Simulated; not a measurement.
# Two runs on Sn$_{2}$

System: Sn$_{2}$, charge +1, multiplicity 2.
Method of the first run: UKS PBE-D4/def2-TZVPP.

The geometry comes from this level: PBE0-D4/def2-TZVPP. Text and figures count atoms from 1; the logs count them from 0 in places.

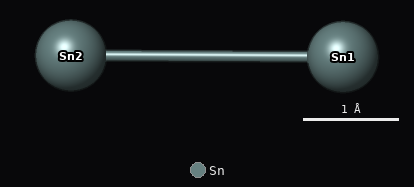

**Figure 1.** The structure as given in the input (ball-and-stick view, seen on its broad side; atoms are numbered from 1 in the order of the input). Sticks mark near contacts. Bond lengths as drawn: Sn–Sn 2.88 Å.

**Input file, the first run**
```yaml
crystal:
  periodic: [false, false, false]
  atoms:
    - { symbol: Sn, position_ang: [0.0, 0.0, -0.09727705] }
    - { symbol: Sn, position_ang: [0.0, 0.0, 2.78150705] }
magnetization:
  spin_polarized: true
  initial_magnetization: 1
total_charge: 1
basis:
  gaussian: { orbitals: def2-TZVPP }
hamiltonian:
  xc: pbe
  dispersion: d4
```

Command:
```bash
dft run input.yaml --threads 2 --pin off --max-ram 5120MiB --backend cpu --events-out ev --progress --plain --runs-dir out
```

Hardware: 2 threads of Intel Xeon (Granite Rapids), 32 GiB of memory available, shared host.

**Output (the first run)**
```
Engine: dft, x86_64-unknown-linux-gnu
Functional definition: PBE
  parameter kappa = 0.804
  parameter beta = 0.06672455060314922
  exchange = pbe_x(kappa = kappa, mu = beta*pi^2/3)
  correlation = pbe_c(beta = beta)
776 factors; their error is unknown
mean field evaluation 1: about -11654.6594 eV, gradient 1.1e1 eV
mean field evaluation 2: about -11654.7419 eV, gradient 1.4e1 eV
mean field evaluation 4: about -11655.4006 eV, gradient 2.4e0 eV
mean field evaluation 8: about -11655.4176 eV, gradient 9.0e-1 eV
mean field evaluation 16: about -11655.5987 eV, gradient 1.1e-5 eV
mean field evaluation 32: about -11655.4185 eV, gradient 3.2e-2 eV
mean field evaluation 64: about -11655.4518 eV, gradient 1.2e-1 eV
mean field evaluation 96: about -11655.4185 eV, gradient 1.8e-6 eV
mean field evaluation 128: about -11655.4147 eV, gradient 1.6e-6 eV
mean field evaluation 160: about -11654.3628 eV, gradient 5.3e-1 eV
mean field evaluation 192: about -11655.5895 eV, gradient 6.8e-1 eV
mean field -11655.59868597 eV, -428.3353512607 hartree, gradient 1.2e-5 eV, S^2 1.549665; 20 other end points of the search recorded, 0 dependent functions left out
reference -11655.59872624 eV, -428.3353527408 hartree; 22, 21 occupied and 78, 79 virtual orbitals, 776 factors
Total energy: -11655.65460564 eV, -428.3374062707 hartree
```

The second run used a changed input.

**The two runs side by side**

```tsv
quantity	the first run	the second run
outcome	converged	converged
total energy (hartree)	−428.337406	−428.486583
⟨S²⟩	1.550	1.493
basis functions	100	100
wall time (shared host)	7.6 s	10 s
```

Which change of the input explains these differences?

The change (lines with − go, lines with + come):
```diff
-  xc: pbe
+  xc: { name: B3LYP }
```

The total energies belong to different methods, so their difference says nothing on which is more stable or more accurate. The functional changes from PBE to B3LYP.

**Output (the second run)**
```
Engine: dft, x86_64-unknown-linux-gnu
Functional definition: B3LYP
  parameter a0 = 0.2
  parameter ax = 0.72
  parameter ac = 0.81
  exchange = (1 - a0 - ax)*slater_x + ax*b88_x + a0*exact_x
  correlation = (1 - ac)*vwn_rpa_c + ac*lyp_c
864 factors; their error is unknown
mean field evaluation 1: about -11658.7788 eV, gradient 1.0e1 eV
mean field evaluation 2: about -11659.0019 eV, gradient 1.0e1 eV
mean field evaluation 4: about -11659.3456 eV, gradient 1.8e-1 eV
mean field evaluation 8: about -11659.4811 eV, gradient 2.5e-3 eV
mean field evaluation 16: about -11659.5261 eV, gradient 4.4e-1 eV
mean field evaluation 32: about -11659.3457 eV, gradient 3.5e-2 eV
mean field evaluation 64: about -11658.7788 eV, gradient 1.0e1 eV
mean field evaluation 96: about -11658.9783 eV, gradient 1.3e-1 eV
mean field evaluation 128: about -11659.2360 eV, gradient 1.1e0 eV
mean field -11659.61969538 eV, -428.4831206311 hartree, gradient 1.6e-5 eV, S^2 1.493042; 22 other end points of the search recorded, 0 dependent functions left out
reference -11659.61989112 eV, -428.4831278244 hartree; 22, 21 occupied and 78, 79 virtual orbitals, 864 factors
Total energy: -11659.71391575 eV, -428.4865831660 hartree
```

For the first run: ⟨S²⟩ is 1.55 against 0.75 for a pure state: the solution is spin-contaminated. For the second run: ⟨S²⟩ is 1.49 against 0.75 for a pure state: the solution is spin-contaminated.
